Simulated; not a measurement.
```cif
data_structure
_symmetry_space_group_name_H-M 'P 1'
_symmetry_Int_Tables_number 1
_cell_length_a 10.8915
_cell_length_b 4.2873
_cell_length_c 3.8399
_cell_angle_alpha 90.000
_cell_angle_beta 99.338
_cell_angle_gamma 90.000
_cell_volume 176.93
loop_
_atom_site_label
_atom_site_type_symbol
_atom_site_fract_x
_atom_site_fract_y
_atom_site_fract_z
_atom_site_occupancy
Mg1 Mg 0.00000 0.00000 0.50000 1
Mg2 Mg 0.50000 0.50000 0.50000 1
Zr1 Zr 0.14596 0.50000 0.97036 1
Zr2 Zr 0.64596 0.00000 0.97036 1
Zr3 Zr 0.35404 0.00000 0.02964 1
Zr4 Zr 0.85404 0.50000 0.02964 1
N1 N 0.33911 0.50000 0.10820 1
N2 N 0.83911 0.00000 0.10820 1
N3 N 0.16089 0.00000 0.89180 1
N4 N 0.66089 0.50000 0.89180 1
N5 N 0.05061 0.50000 0.39881 1
N6 N 0.55061 0.00000 0.39881 1
N7 N 0.44939 0.00000 0.60119 1
N8 N 0.94939 0.50000 0.60119 1
```

Space group C2/m; a cell that goes back to a database of computed crystals (as listed there, or changed since), not necessarily the ambient phase; a generated structure, not necessarily the stable one; changed on purpose from its base cell (volume × 0.97, shape and atoms relaxed); computed pressure about 5 GPa in this cell.

These are results of an electronic-structure code, DFT PBE, scalar-relativistic, plane waves, PAW, not measurements.

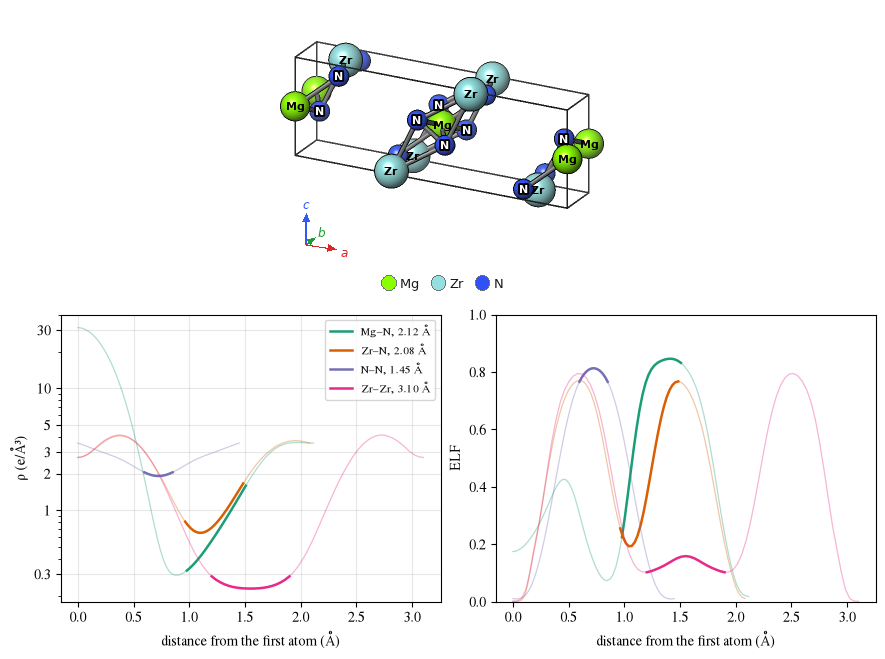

MgZr2N4. Valence pseudo-density and ELF along straight lines between neighbouring atoms. Thin, pale parts lie inside the atomic spheres. The structure is drawn too.

In a PAW calculation such maps are meaningful between the atoms, not at the nuclei.

What can be read from the curves?

Mg–N (2.12 Å): the density is about 0.38 e/Å³ at the midpoint; the ELF peaks at about 0.85 in the valence shell of N, 0.7 Å from its nucleus, and falls to about 0.05 next to Mg (a largely ionic contact).
Zr–N (2.08 Å): the density is about 0.68 e/Å³ at the midpoint; the ELF peaks at about 0.75 in the valence shell of N, 0.6 Å from its nucleus, and drops to about 0.20 between the two atoms; no localised pair shows between them.
N–N (1.45 Å): ρ at the midpoint is about 1.9 e/Å³; the ELF peaks at about 0.80 between the atoms.
Zr–Zr (3.10 Å): ρ at the midpoint is about 0.23 e/Å³; the ELF is about 0.15 at the midpoint: no shared electron pair shows on this line.

The PBE fixed-volume relaxation behind this (7 atoms in its input) took 2.5 min of wall time on one thread of AMD EPYC 7R43 (Zen 3), with a peak memory of 0.66 GiB. The command was `dft run input.yaml --threads 1 --pin off --max-ram 2560MiB --backend cpu --events-out ev --progress --plain --runs-dir out`. The host was shared with other jobs. The program was a development build.
